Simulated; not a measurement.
Molecular dynamics, with input and output: SnH5ClO (part 1 of 3)

- system: SnH5ClO
- method: RHF/def2-SVP

It belongs to a series of runs on one base structure; here: dynamics from the highest image of the converged band. Figures and captions count atoms from 1; the log counts them from 0 in places.

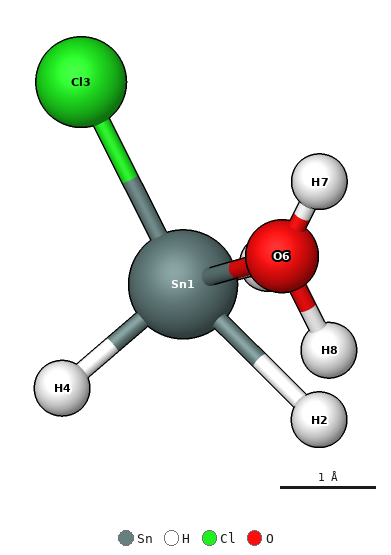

**Figure 1.** The structure as given in the input (ball-and-stick view, seen at a tilt; atoms are numbered from 1 in the order of the input). Sticks mark near contacts.

**Input**
```yaml
crystal:
  periodic: [false, false, false]
  atoms:
    - { symbol: Sn, position_ang: [0.148622, 0.207464, -0.110466] }
    - { symbol: H, position_ang: [-0.616689, 0.605615, 1.822184] }
    - { symbol: Cl, position_ang: [1.950867, 0.172469, -1.684681] }
    - { symbol: H, position_ang: [-0.990895, 1.207907, -0.849339] }
    - { symbol: H, position_ang: [-0.067284, -1.443637, 0.176777] }
    - { symbol: O, position_ang: [1.330049, 1.246121, 1.286479] }
    - { symbol: H, position_ang: [2.251798, 1.161033, 1.501734] }
    - { symbol: H, position_ang: [0.36263, 0.990829, 1.91541] }
basis:
  gaussian: { orbitals: def2-SVP }
hamiltonian:
  xc: hf
md:
  timestep: 0.5
  n_steps: 200
  ensemble: nve
  temperature: 300.0
  initial_velocities: maxwell_boltzmann
  seed: 10038
```

Command:
```bash
dft run input.yaml --threads 1 --pin off --max-ram 2048MiB --backend cpu --events-out ev --progress --plain --runs-dir out
```

**Output**
```
Engine: dft, x86_64-unknown-linux-gnu
Functional definition: HF
  exchange = exact_x
  correlation = 0
952 factors; integrals over basis functions are off by at most 3.3e-4 eV
mean field evaluation 1: about -20415.8168 eV, gradient 3.2e1 eV
mean field evaluation 2: about -20415.8222 eV, gradient 3.2e1 eV
mean field evaluation 4: about -20418.1383 eV, gradient 2.5e0 eV
mean field evaluation 8: about -20418.1597 eV, gradient 6.2e-5 eV
mean field -20418.15971727 eV, -750.3535296841 hartree, gradient 9.1e-6 eV, S^2 0.000000; 0 other end points of the search recorded, 0 dependent functions left out
the calculation of the forces begins
reference -20418.15971727 eV, -750.3535296841 hartree; 26, 26 occupied and 57, 57 virtual orbitals, 952 factors
md step     0: t =     0.00 fs  T =   300.0 K  F+E_penalty+E_count = -20418.15971727 eV  E_kin = 0.232668 eV  conserved = -20417.92704928 eV  (27 SCF iters)
these checks for a lower state are left out or cut short: starts, cluster_reference, orbital_swaps, neighbouring_geometries, increment
952 factors; integrals over basis functions are off by at most 3.3e-4 eV
mean field evaluation 16: about -20418.1457 eV, gradient 1.6e-4 eV
mean field -20418.14574589 eV, -750.3530162450 hartree, gradient 6.5e-6 eV, S^2 0.000000; 0 other end points of the search recorded, 0 dependent functions left out
the calculation of the forces begins
reference -20418.14574589 eV, -750.3530162450 hartree; 26, 26 occupied and 57, 57 virtual orbitals, 952 factors
md step     1: t =     0.50 fs  T =   282.3 K  F+E_penalty+E_count = -20418.14574589 eV  E_kin = 0.218930 eV  conserved = -20417.92681622 eV  (26 SCF iters)
[... from here on the SCF iterations and repeated set-up lines of each step are left out, up to the last step ...]
md step     2: t =     1.00 fs  T =   237.2 K  F+E_penalty+E_count = -20418.10967057 eV  E_kin = 0.183985 eV  conserved = -20417.92568524 eV  (26 SCF iters)
md step     3: t =     1.50 fs  T =   187.1 K  F+E_penalty+E_count = -20418.06942094 eV  E_kin = 0.145073 eV  conserved = -20417.92434746 eV  (26 SCF iters)
md step     4: t =     2.00 fs  T =   156.6 K  F+E_penalty+E_count = -20418.04533028 eV  E_kin = 0.121446 eV  conserved = -20417.92388477 eV  (26 SCF iters)
md step     5: t =     2.50 fs  T =   154.5 K  F+E_penalty+E_count = -20418.04444955 eV  E_kin = 0.119832 eV  conserved = -20417.92461777 eV  (27 SCF iters)
md step     6: t =     3.00 fs  T =   167.9 K  F+E_penalty+E_count = -20418.05596963 eV  E_kin = 0.130233 eV  conserved = -20417.92573693 eV  (27 SCF iters)
md step     7: t =     3.50 fs  T =   175.9 K  F+E_penalty+E_count = -20418.06271808 eV  E_kin = 0.136429 eV  conserved = -20417.92628954 eV  (26 SCF iters)
md step     8: t =     4.00 fs  T =   166.7 K  F+E_penalty+E_count = -20418.05533768 eV  E_kin = 0.129299 eV  conserved = -20417.92603823 eV  (27 SCF iters)
md step     9: t =     4.50 fs  T =   143.5 K  F+E_penalty+E_count = -20418.03660272 eV  E_kin = 0.111267 eV  conserved = -20417.92533584 eV  (26 SCF iters)
md step    10: t =     5.00 fs  T =   118.7 K  F+E_penalty+E_count = -20418.01669206 eV  E_kin = 0.092059 eV  conserved = -20417.92463330 eV  (26 SCF iters)
md step    11: t =     5.50 fs  T =   105.8 K  F+E_penalty+E_count = -20418.00631299 eV  E_kin = 0.082092 eV  conserved = -20417.92422079 eV  (27 SCF iters)
md step    12: t =     6.00 fs  T =   113.1 K  F+E_penalty+E_count = -20418.01190792 eV  E_kin = 0.087692 eV  conserved = -20417.92421588 eV  (26 SCF iters)
md step    13: t =     6.50 fs  T =   140.4 K  F+E_penalty+E_count = -20418.03352742 eV  E_kin = 0.108902 eV  conserved = -20417.92462508 eV  (27 SCF iters)
md step    14: t =     7.00 fs  T =   179.6 K  F+E_penalty+E_count = -20418.06465442 eV  E_kin = 0.139289 eV  conserved = -20417.92536521 eV  (26 SCF iters)
md step    15: t =     7.50 fs  T =   215.9 K  F+E_penalty+E_count = -20418.09368954 eV  E_kin = 0.167465 eV  conserved = -20417.92622485 eV  (28 SCF iters)
md step    16: t =     8.00 fs  T =   233.1 K  F+E_penalty+E_count = -20418.10758974 eV  E_kin = 0.180772 eV  conserved = -20417.92681747 eV  (28 SCF iters)
md step    17: t =     8.50 fs  T =   221.0 K  F+E_penalty+E_count = -20418.09805197 eV  E_kin = 0.171374 eV  conserved = -20417.92667786 eV  (27 SCF iters)
md step    18: t =     9.00 fs  T =   184.0 K  F+E_penalty+E_count = -20418.06834318 eV  E_kin = 0.142696 eV  conserved = -20417.92564668 eV  (26 SCF iters)
md step    19: t =     9.50 fs  T =   142.6 K  F+E_penalty+E_count = -20418.03491610 eV  E_kin = 0.110600 eV  conserved = -20417.92431624 eV  (26 SCF iters)
md step    20: t =    10.00 fs  T =   121.5 K  F+E_penalty+E_count = -20418.01799568 eV  E_kin = 0.094224 eV  conserved = -20417.92377131 eV  (28 SCF iters)
md step    21: t =    10.50 fs  T =   130.6 K  F+E_penalty+E_count = -20418.02576228 eV  E_kin = 0.101295 eV  conserved = -20417.92446710 eV  (26 SCF iters)
md step    22: t =    11.00 fs  T =   157.6 K  F+E_penalty+E_count = -20418.04788373 eV  E_kin = 0.122205 eV  conserved = -20417.92567889 eV  (26 SCF iters)
md step    23: t =    11.50 fs  T =   179.8 K  F+E_penalty+E_count = -20418.06581718 eV  E_kin = 0.139438 eV  conserved = -20417.92637873 eV  (26 SCF iters)
md step    24: t =    12.00 fs  T =   182.8 K  F+E_penalty+E_count = -20418.06799621 eV  E_kin = 0.141788 eV  conserved = -20417.92620802 eV  (26 SCF iters)
md step    25: t =    12.50 fs  T =   168.2 K  F+E_penalty+E_count = -20418.05591691 eV  E_kin = 0.130448 eV  conserved = -20417.92546902 eV  (26 SCF iters)
md step    26: t =    13.00 fs  T =   149.1 K  F+E_penalty+E_count = -20418.04025524 eV  E_kin = 0.115622 eV  conserved = -20417.92463344 eV  (26 SCF iters)
md step    27: t =    13.50 fs  T =   141.5 K  F+E_penalty+E_count = -20418.03376955 eV  E_kin = 0.109734 eV  conserved = -20417.92403585 eV  (26 SCF iters)
md step    28: t =    14.00 fs  T =   157.3 K  F+E_penalty+E_count = -20418.04585493 eV  E_kin = 0.122021 eV  conserved = -20417.92383415 eV  (26 SCF iters)
md step    29: t =    14.50 fs  T =   200.8 K  F+E_penalty+E_count = -20418.07978635 eV  E_kin = 0.155721 eV  conserved = -20417.92406508 eV  (27 SCF iters)
md step    30: t =    15.00 fs  T =   267.4 K  F+E_penalty+E_count = -20418.13203818 eV  E_kin = 0.207361 eV  conserved = -20417.92467741 eV  (27 SCF iters)
md step    31: t =    15.50 fs  T =   345.2 K  F+E_penalty+E_count = -20418.19324165 eV  E_kin = 0.267734 eV  conserved = -20417.92550795 eV  (27 SCF iters)
md step    32: t =    16.00 fs  T =   418.8 K  F+E_penalty+E_count = -20418.25106889 eV  E_kin = 0.324830 eV  conserved = -20417.92623927 eV  (26 SCF iters)
md step    33: t =    16.50 fs  T =   475.8 K  F+E_penalty+E_count = -20418.29545014 eV  E_kin = 0.368997 eV  conserved = -20417.92645336 eV  (26 SCF iters)
md step    34: t =    17.00 fs  T =   514.4 K  F+E_penalty+E_count = -20418.32489513 eV  E_kin = 0.398968 eV  conserved = -20417.92592716 eV  (26 SCF iters)
md step    35: t =    17.50 fs  T =   547.0 K  F+E_penalty+E_count = -20418.34927671 eV  E_kin = 0.424237 eV  conserved = -20417.92503940 eV  (26 SCF iters)
md step    36: t =    18.00 fs  T =   591.8 K  F+E_penalty+E_count = -20418.38358983 eV  E_kin = 0.458949 eV  conserved = -20417.92464068 eV  (26 SCF iters)
md step    37: t =    18.50 fs  T =   658.0 K  F+E_penalty+E_count = -20418.43538295 eV  E_kin = 0.510287 eV  conserved = -20417.92509643 eV  (25 SCF iters)
md step    38: t =    19.00 fs  T =   739.5 K  F+E_penalty+E_count = -20418.49931040 eV  E_kin = 0.573532 eV  conserved = -20417.92577823 eV  (25 SCF iters)
md step    39: t =    19.50 fs  T =   824.4 K  F+E_penalty+E_count = -20418.56545140 eV  E_kin = 0.639408 eV  conserved = -20417.92604329 eV  (25 SCF iters)
md step    40: t =    20.00 fs  T =   905.6 K  F+E_penalty+E_count = -20418.62848461 eV  E_kin = 0.702344 eV  conserved = -20417.92614093 eV  (25 SCF iters)
md step    41: t =    20.50 fs  T =   978.6 K  F+E_penalty+E_count = -20418.68553663 eV  E_kin = 0.758993 eV  conserved = -20417.92654373 eV  (25 SCF iters)
md step    42: t =    21.00 fs  T =  1036.1 K  F+E_penalty+E_count = -20418.73059453 eV  E_kin = 0.803540 eV  conserved = -20417.92705413 eV  (27 SCF iters)
md step    43: t =    21.50 fs  T =  1070.1 K  F+E_penalty+E_count = -20418.75704634 eV  E_kin = 0.829903 eV  conserved = -20417.92714296 eV  (25 SCF iters)
md step    44: t =    22.00 fs  T =  1080.4 K  F+E_penalty+E_count = -20418.76457326 eV  E_kin = 0.837886 eV  conserved = -20417.92668692 eV  (25 SCF iters)
md step    45: t =    22.50 fs  T =  1076.3 K  F+E_penalty+E_count = -20418.76074995 eV  E_kin = 0.834721 eV  conserved = -20417.92602879 eV  (26 SCF iters)
md step    46: t =    23.00 fs  T =  1070.9 K  F+E_penalty+E_count = -20418.75610749 eV  E_kin = 0.830517 eV  conserved = -20417.92559028 eV  (26 SCF iters)
md step    47: t =    23.50 fs  T =  1073.2 K  F+E_penalty+E_count = -20418.75789029 eV  E_kin = 0.832315 eV  conserved = -20417.92557555 eV  (26 SCF iters)
md step    48: t =    24.00 fs  T =  1084.5 K  F+E_penalty+E_count = -20418.76698170 eV  E_kin = 0.841096 eV  conserved = -20417.92588572 eV  (26 SCF iters)
md step    49: t =    24.50 fs  T =  1100.2 K  F+E_penalty+E_count = -20418.77942529 eV  E_kin = 0.853238 eV  conserved = -20417.92618774 eV  (25 SCF iters)
md step    50: t =    25.00 fs  T =  1115.6 K  F+E_penalty+E_count = -20418.79137500 eV  E_kin = 0.865216 eV  conserved = -20417.92615859 eV  (25 SCF iters)
md step    51: t =    25.50 fs  T =  1131.8 K  F+E_penalty+E_count = -20418.80364450 eV  E_kin = 0.877795 eV  conserved = -20417.92584914 eV  (25 SCF iters)
md step    52: t =    26.00 fs  T =  1154.0 K  F+E_penalty+E_count = -20418.82074715 eV  E_kin = 0.895000 eV  conserved = -20417.92574699 eV  (25 SCF iters)
md step    53: t =    26.50 fs  T =  1183.8 K  F+E_penalty+E_count = -20418.84420304 eV  E_kin = 0.918077 eV  conserved = -20417.92612618 eV  (25 SCF iters)
md step    54: t =    27.00 fs  T =  1215.7 K  F+E_penalty+E_count = -20418.86928530 eV  E_kin = 0.942837 eV  conserved = -20417.92644847 eV  (25 SCF iters)
md step    55: t =    27.50 fs  T =  1246.0 K  F+E_penalty+E_count = -20418.89247540 eV  E_kin = 0.966376 eV  conserved = -20417.92609897 eV  (25 SCF iters)
md step    56: t =    28.00 fs  T =  1281.2 K  F+E_penalty+E_count = -20418.91920777 eV  E_kin = 0.993657 eV  conserved = -20417.92555094 eV  (25 SCF iters)
md step    57: t =    28.50 fs  T =  1329.6 K  F+E_penalty+E_count = -20418.95699668 eV  E_kin = 1.031212 eV  conserved = -20417.92578460 eV  (25 SCF iters)
md step    58: t =    29.00 fs  T =  1386.6 K  F+E_penalty+E_count = -20419.00214557 eV  E_kin = 1.075404 eV  conserved = -20417.92674206 eV  (26 SCF iters)
md step    59: t =    29.50 fs  T =  1435.1 K  F+E_penalty+E_count = -20419.04044754 eV  E_kin = 1.113001 eV  conserved = -20417.92744691 eV  (26 SCF iters)
md step    60: t =    30.00 fs  T =  1461.4 K  F+E_penalty+E_count = -20419.06076931 eV  E_kin = 1.133438 eV  conserved = -20417.92733181 eV  (26 SCF iters)
md step    61: t =    30.50 fs  T =  1466.1 K  F+E_penalty+E_count = -20419.06369327 eV  E_kin = 1.137030 eV  conserved = -20417.92666303 eV  (26 SCF iters)
md step    62: t =    31.00 fs  T =  1460.0 K  F+E_penalty+E_count = -20419.05829450 eV  E_kin = 1.132284 eV  conserved = -20417.92601065 eV  (27 SCF iters)
md step    63: t =    31.50 fs  T =  1454.5 K  F+E_penalty+E_count = -20419.05383514 eV  E_kin = 1.128081 eV  conserved = -20417.92575397 eV  (26 SCF iters)
md step    64: t =    32.00 fs  T =  1454.3 K  F+E_penalty+E_count = -20419.05385089 eV  E_kin = 1.127914 eV  conserved = -20417.92593688 eV  (27 SCF iters)
md step    65: t =    32.50 fs  T =  1455.6 K  F+E_penalty+E_count = -20419.05527164 eV  E_kin = 1.128943 eV  conserved = -20417.92632873 eV  (27 SCF iters)
md step    66: t =    33.00 fs  T =  1450.8 K  F+E_penalty+E_count = -20419.05181637 eV  E_kin = 1.125217 eV  conserved = -20417.92659950 eV  (26 SCF iters)
md step    67: t =    33.50 fs  T =  1434.1 K  F+E_penalty+E_count = -20419.03886438 eV  E_kin = 1.112256 eV  conserved = -20417.92660877 eV  (26 SCF iters)
md step    68: t =    34.00 fs  T =  1404.2 K  F+E_penalty+E_count = -20419.01562227 eV  E_kin = 1.089069 eV  conserved = -20417.92655348 eV  (26 SCF iters)
md step    69: t =    34.50 fs  T =  1361.8 K  F+E_penalty+E_count = -20418.98277587 eV  E_kin = 1.056183 eV  conserved = -20417.92659327 eV  (26 SCF iters)
md step    70: t =    35.00 fs  T =  1308.4 K  F+E_penalty+E_count = -20418.94101903 eV  E_kin = 1.014738 eV  conserved = -20417.92628093 eV  (26 SCF iters)
md step    71: t =    35.50 fs  T =  1253.4 K  F+E_penalty+E_count = -20418.89718985 eV  E_kin = 0.972074 eV  conserved = -20417.92511557 eV  (25 SCF iters)
md step    72: t =    36.00 fs  T =  1219.4 K  F+E_penalty+E_count = -20418.86964991 eV  E_kin = 0.945754 eV  conserved = -20417.92389636 eV  (25 SCF iters)
md step    73: t =    36.50 fs  T =  1227.3 K  F+E_penalty+E_count = -20418.87602008 eV  E_kin = 0.951865 eV  conserved = -20417.92415465 eV  (25 SCF iters)
md step    74: t =    37.00 fs  T =  1272.1 K  F+E_penalty+E_count = -20418.91241709 eV  E_kin = 0.986589 eV  conserved = -20417.92582766 eV  (25 SCF iters)
md step    75: t =    37.50 fs  T =  1324.6 K  F+E_penalty+E_count = -20418.95454467 eV  E_kin = 1.027295 eV  conserved = -20417.92724923 eV  (25 SCF iters)
md step    76: t =    38.00 fs  T =  1358.4 K  F+E_penalty+E_count = -20418.98087857 eV  E_kin = 1.053516 eV  conserved = -20417.92736285 eV  (25 SCF iters)
md step    77: t =    38.50 fs  T =  1369.5 K  F+E_penalty+E_count = -20418.98859384 eV  E_kin = 1.062093 eV  conserved = -20417.92650122 eV  (25 SCF iters)
md step    78: t =    39.00 fs  T =  1372.4 K  F+E_penalty+E_count = -20418.98988827 eV  E_kin = 1.064382 eV  conserved = -20417.92550671 eV  (25 SCF iters)
md step    79: t =    39.50 fs  T =  1385.8 K  F+E_penalty+E_count = -20418.99975622 eV  E_kin = 1.074795 eV  conserved = -20417.92496115 eV  (37 SCF iters)
md step    80: t =    40.00 fs  T =  1420.6 K  F+E_penalty+E_count = -20419.02678599 eV  E_kin = 1.101752 eV  conserved = -20417.92503394 eV  (38 SCF iters)
md step    81: t =    40.50 fs  T =  1475.7 K  F+E_penalty+E_count = -20419.07007688 eV  E_kin = 1.144463 eV  conserved = -20417.92561351 eV  (38 SCF iters)
md step    82: t =    41.00 fs  T =  1539.9 K  F+E_penalty+E_count = -20419.12071842 eV  E_kin = 1.194258 eV  conserved = -20417.92646012 eV  (37 SCF iters)
md step    83: t =    41.50 fs  T =  1596.5 K  F+E_penalty+E_count = -20419.16548412 eV  E_kin = 1.238148 eV  conserved = -20417.92733573 eV  (41 SCF iters)
md step    84: t =    42.00 fs  T =  1628.1 K  F+E_penalty+E_count = -20419.19074993 eV  E_kin = 1.262698 eV  conserved = -20417.92805205 eV  (37 SCF iters)
md step    85: t =    42.50 fs  T =  1621.6 K  F+E_penalty+E_count = -20419.18596105 eV  E_kin = 1.257625 eV  conserved = -20417.92833605 eV  (37 SCF iters)
md step    86: t =    43.00 fs  T =  1574.0 K  F+E_penalty+E_count = -20419.14842990 eV  E_kin = 1.220758 eV  conserved = -20417.92767237 eV  (37 SCF iters)
md step    87: t =    43.50 fs  T =  1502.2 K  F+E_penalty+E_count = -20419.09080346 eV  E_kin = 1.165041 eV  conserved = -20417.92576211 eV  (38 SCF iters)
md step    88: t =    44.00 fs  T =  1444.4 K  F+E_penalty+E_count = -20419.04376077 eV  E_kin = 1.120187 eV  conserved = -20417.92357348 eV  (38 SCF iters)
md step    89: t =    44.50 fs  T =  1440.7 K  F+E_penalty+E_count = -20419.04041335 eV  E_kin = 1.117386 eV  conserved = -20417.92302688 eV  (37 SCF iters)
md step    90: t =    45.00 fs  T =  1501.3 K  F+E_penalty+E_count = -20419.08897660 eV  E_kin = 1.164352 eV  conserved = -20417.92462483 eV  (37 SCF iters)
```

Time and hardware: a run of the calculation behind this (8 atoms in its input) needed 4.9 min on one thread of Arm Neoverse V2, with a peak memory of 0.16 GiB. The host was shared, and the program was a development build.
